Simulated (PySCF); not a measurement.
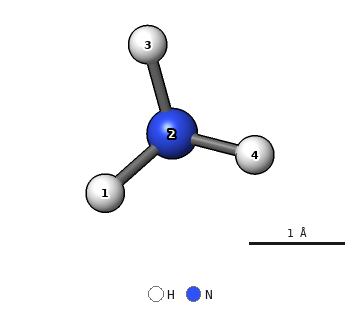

Fig. 1: The input geometry (ball-and-stick view, seen on its broad side; atoms are numbered from 1 in the order of the input). Bond lengths as drawn: H–N 1.01 Å.

Frequency calculation of NH$_{3}$

The run: frequency calculation of NH$_{3}$. Method and program: RKS PBE0-D4/def2-TZVP, density fitting (PySCF 2.14.0).

The geometry comes from this level: PBE0-D4/def2-TZVP.

**Input**
```python
import json, numpy as np
from pyscf import gto, scf, dft, mp, cc
EV, BOHR = 27.211386245988, 0.529177210903
mol = gto.M(atom="""
H 1.650672 -0.634171 0.793501
N 0.680076 -0.775639 1.044885
H 0.547437 -1.771748 1.168924
H 0.541185 -0.342439 1.949515
""", basis="def2-tzvp", charge=0, spin=0, max_memory=7225, verbose=0)
def mean_field(mol, dm=None):
    mf = dft.RKS(mol, xc="pbe0").density_fit()
    mf.conv_tol = 1e-9; mf.grids.level = 4
    mf.kernel(dm0=dm)
    if not mf.converged: mf = mf.newton().run(mf.mo_coeff, mf.mo_occ)
    assert mf.converged
    return mf
def d4(mol):
    from pyscf.dispersion.dftd4 import DFTD4Dispersion
    real = gto.M(atom=[(mol.atom_pure_symbol(i), mol.atom_coord(i)) for i in range(4)], unit='B', charge=mol.charge, spin=None, basis='def2-svp', verbose=0)
    r = DFTD4Dispersion(real, xc="pbe0", atm=True).get_dispersion(grad=True); return r["energy"], r["gradient"]
def energy_and_gradient(mol, dm=None):
    mf = mean_field(mol, dm); e, g = d4(mol)
    return mf, (mf.e_tot + e) * EV, (mf.nuc_grad_method().kernel()[:4] + g) * EV / BOHR
out = {}
from pyscf.hessian import thermo
mf = mean_field(mol); n = mol.natm; h = mf.Hessian().kernel(); x0 = mol.atom_coords()
for i in range(n):
    for a in range(3):
        g = []
        for s in (1, -1):
            x = x0.copy(); x[i, a] += s * 0.005; g.append(d4(mol.set_geom_(x, unit='B', inplace=False))[1])
        h[i, :, a, :] += (g[0] - g[1]) / 0.01
for i in range(n): h[i, i] -= h[i].sum(0)  # translational sum rule: the analytic Hessian lacks the grid's response
w = thermo.harmonic_analysis(mol, h, imaginary_freq=False)['freq_wavenumber']; r = w[w > 0] * 1.239842e-4; T = [298.15, 498.15, 698.15, 898.15]
print("Vibrations: " + " ".join(f"{a:.2f}" for a in w) + f" cm⁻¹, zero-point energy {r.sum() / 2:.6f} eV")
A = [r.sum() / 2 + 8.617333e-5 * t * np.log(1 - np.exp(-r / 8.617333e-5 / t)).sum() for t in T]
out.update(energy=(mf.e_tot + d4(mol)[0]) * EV, converged=True, hessian=(h.transpose(0, 2, 1, 3).reshape(3 * n, -1) * EV / BOHR**2).round(5).tolist(), temperatures=T, free_energy=A)
out['s2'] = mf.spin_square()[0]; out['nelec'] = mol.nelec
print(f"Total energy {out['energy']:.6f} eV, <S^2> {out['s2']:.4f}")
json.dump(out, open("out.json", "w"), default=float)
```

Run as:
```bash
OMP_NUM_THREADS=4 python run.py
```

**The program's output**
```
Vibrations: 1031.08 1669.78 1669.80 3502.27 3631.30 3631.61 cm⁻¹, zero-point energy 0.938303 eV
Total energy -1537.809357 eV, <S^2> 0.0000
```

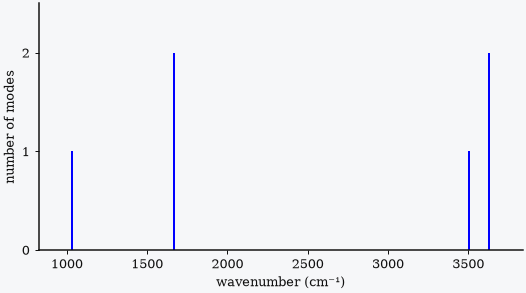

Fig. 2: Harmonic vibrational wavenumbers from the force constants; neighbouring modes closer than 12 cm⁻¹ are counted in one stick. 6 modes from 1031 to 3632 cm⁻¹, none imaginary.

**Key numbers**

- outcome: converged
- total energy: −1537.8094 eV
- hardware: 4 threads of Arm Neoverse V2, 23 GiB of memory available, shared host
- wall time: 8.6 s (CPU time 27 s)
- peak memory: 0.71 GiB
